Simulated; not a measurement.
## Molecular dynamics, with input and output: CHF3 (part 4 of 4)

CHF3; RHF/def2-SVP. It belongs to a series of runs on one base structure; here: dynamics from the last frame of an earlier run.

Geometry of the input (Å):
```
F  -0.6212  -0.3409  1.1052
C  -0.0126  0.0648  0.0344
F  0.9663  -0.7456  -0.1610
F  -0.7145  -0.0461  -1.0962
H  0.3724  1.0921  0.0989
```

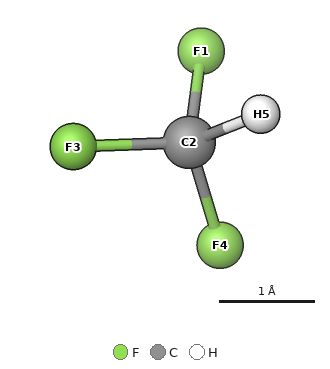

**Figure 1.** The geometry at step 148 of the log (ball-and-stick view, seen at a tilt; atoms are numbered from 1 in the order of the input).

### Trajectory as extended XYZ, continued
```
5
Properties=species:S:1:pos:R:3:forces:R:3 step=144 time_fs=72.0 energy=-9156.52028 temperature=577.9
F    -0.6767   -0.3206    1.0603    0.9115  -0.2166  -0.7620
C     0.0443    0.0446   -0.0238   -1.1988   2.6079   3.2411
F     1.0438   -0.7664   -0.1611    0.0780   0.1379  -0.2234
F    -0.7701   -0.0359   -1.0211    0.1728  -0.0515  -1.0284
H     0.3291    1.1515    0.2239    0.0365  -2.4778  -1.2273
5
Properties=species:S:1:pos:R:3:forces:R:3 step=146 time_fs=73.0 energy=-9156.53896 temperature=624.8
F    -0.6792   -0.3189    1.0512    0.9168  -0.2995  -0.4412
C     0.0509    0.0451   -0.0214   -1.5551   2.3319   3.0021
F     1.0472   -0.7667   -0.1602    0.1238   0.0679  -0.2553
F    -0.7757   -0.0369   -1.0148    0.4253   0.0495  -1.0420
H     0.3381    1.1365    0.2325    0.0893  -2.1498  -1.2636
5
Properties=species:S:1:pos:R:3:forces:R:3 step=148 time_fs=74.0 energy=-9156.60259 temperature=785.3
F    -0.6813   -0.3174    1.0418    0.8854  -0.3558  -0.0552
C     0.0563    0.0475   -0.0167   -1.9415   1.3313   2.4203
F     1.0506   -0.7669   -0.1594    0.1179   0.0233  -0.2567
F    -0.7810   -0.0379   -1.0090    0.6695   0.1660  -1.0200
H     0.3480    1.1014    0.2291    0.2687  -1.1648  -1.0885
5
Properties=species:S:1:pos:R:3:forces:R:3 step=150 time_fs=75.0 energy=-9156.63152 temperature=857.4
F    -0.6828   -0.3161    1.0324    0.8263  -0.3763   0.3808
C     0.0601    0.0509   -0.0100   -2.3793  -0.3993   1.5265
F     1.0541   -0.7670   -0.1588    0.0591  -0.0063  -0.2297
F    -0.7860   -0.0387   -1.0038    0.8907   0.2910  -0.9756
H     0.3606    1.0556    0.2154    0.6032   0.4908  -0.7021
```

### Summary

- outcome: finished
- mean temperature over the second half: 644 K
- trajectory: 150 steps, 75 fs
- ensemble: nve
- temperature in the input: 700.0 K
- time step: 0.5 fs
- potential energy (last step): −9156.6315 eV
- mean-field energy (last step): −9156.6315 eV
- largest force (length of the vector) (last step): 2.855 eV/Å
- hardware: 1 thread of Arm Neoverse V1, 24 GiB of memory available, shared host
- wall time: 74 s
- peak memory: 0.09 GiB

### Remarks

So short a trajectory is not equilibrated.
